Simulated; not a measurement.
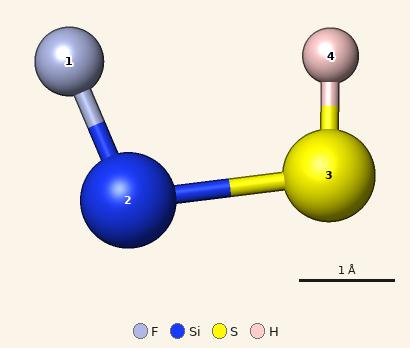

The input geometry (ball-and-stick view, seen on its broad side; atoms are numbered from 1 in the order of the input). Bond lengths as drawn: F–Si 1.59 Å, H–S 1.26 Å and S–Si 2.14 Å.

Run report: SiHSF, geometry relaxation

- system: SiHSF, SMILES F[Si]S
- method: RKS BHLYP/STO-3G

It belongs to a series of runs on one base structure; here: end point A relaxed.

### Input
```yaml
crystal:
  periodic: [false, false, false]
  atoms:
    - { symbol: F, position_ang: [-1.1807, 0.0366, 1.1493] }
    - { symbol: Si, position_ang: [0.0627, 0.9442, 0.7554] }
    - { symbol: S, position_ang: [0.9758, -0.0237, -0.9199] }
    - { symbol: H, position_ang: [0.1977, -1.0174, -1.0051] }
basis:
  gaussian: { orbitals: STO-3G }
hamiltonian:
  xc: bhlyp
relax:
  f_tol: 0.015
  max_steps: 40
```

Run as:
```bash
dft run input.yaml --threads 1 --pin off --max-ram 2048MiB --backend cpu --events-out ev --progress --plain --runs-dir out
```

### What the program printed
```
Error: YAML parse error: error: line 11 column 7: hamiltonian.xc: unknown variant `bhlyp`, expected one of `lda`, `lda-pw`, `pw92`, `pbe`, `pbesol`, `rpbe`, `revpbe`, `blyp`, `pbe0`, `revpbe0`, `b3lyp`, `b3lyp5`, `hse06`, `wpbeh`, `hiss`, `lc_wpbe`, `cam_b3lyp`, `hf`, `r2scan`, `r2scanh`, `r2scan0`, `r2scan50`
  --> <input>:11:7
   |
 9 |   gaussian: { orbitals: STO-3G }
10 | hamiltonian:
11 |   xc: bhlyp
   |       ^ hamiltonian.xc: unknown variant `bhlyp`, expected one of `lda`, `lda-pw`, `pw92`, `pbe`, `pbesol`, `rpbe`, `revpbe`, `blyp`, `pbe0`, `revpbe0`, `b3lyp`, `b3lyp5`, `hse06`, `wpbeh`, `hiss`, `lc_wpbe`, `cam_b3lyp`, `hf`, `r2scan`, `r2scanh`, `r2scan0`, `r2scan50`
12 | relax:
13 |   f_tol: 0.015
   |
```

### What the run reported

| quantity | value |
| --- | --- |
| outcome | refused by the program |
| hardware | 1 CPU thread, shared host |

### Diagnosis

The program refused the input: “YAML parse error: error: line 11 column 7: hamiltonian.xc: unknown variant `bhlyp`, expected one of `lda`, `lda-pw`, `pw92`, `pbe`, `pbesol`, `rpbe`, `revpbe`, `blyp`, `pbe0`, `revpbe0`, `b3lyp`, `b3lyp5`, `hse06`, `wpbeh`, `hiss`, `lc_wpbe`, `cam_b3lyp`, `hf`, `r2scan`, `r2scanh`, `r2scan0`, `r2scan50` --> …”

Cost: the BHLYP/STO-3G relaxation behind this (4 atoms in its input) lasted 0.01 s of wall time on one thread (processor not recorded). The program was a development build.
